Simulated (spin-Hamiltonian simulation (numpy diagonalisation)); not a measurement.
# Repolarisation of muonium with an anisotropic coupling

Computed from the exact levels of a muon and an electron spin that couple to one another. The muon's hyperfine coupling is 354 MHz along its axis and 321 MHz across it; the field makes 35.3° with the axis. In the right-hand plot larger points have a larger amplitude, and those under 0.02 are left out.

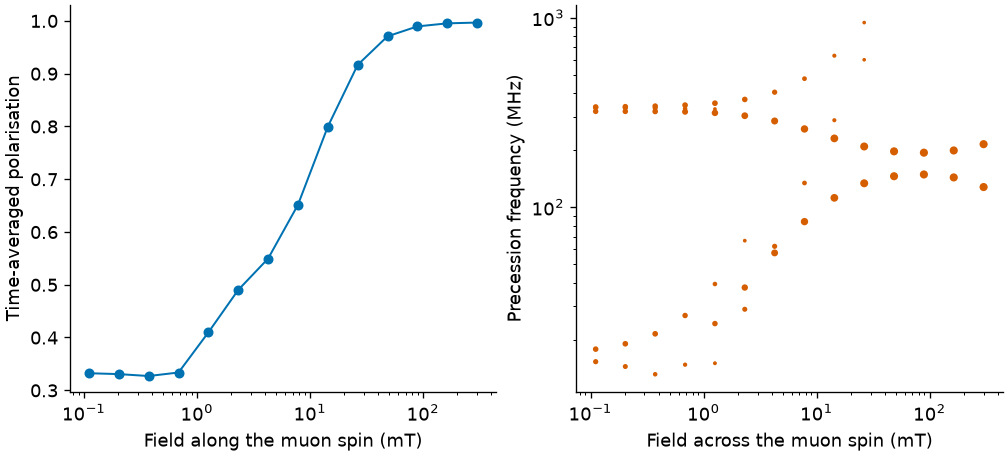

At the lowest field the muon keeps 33 % of its polarisation on average; at 300 mT along its spin it keeps 100 %. The field decouples it from the electron. At 300 mT across the spin two frequencies remain, 127.92 and 215.44 MHz. Their sum, 343.4 MHz, is close to the coupling for this field direction, √(A∥² cos²θ + A⊥² sin²θ) = 343.3 MHz.
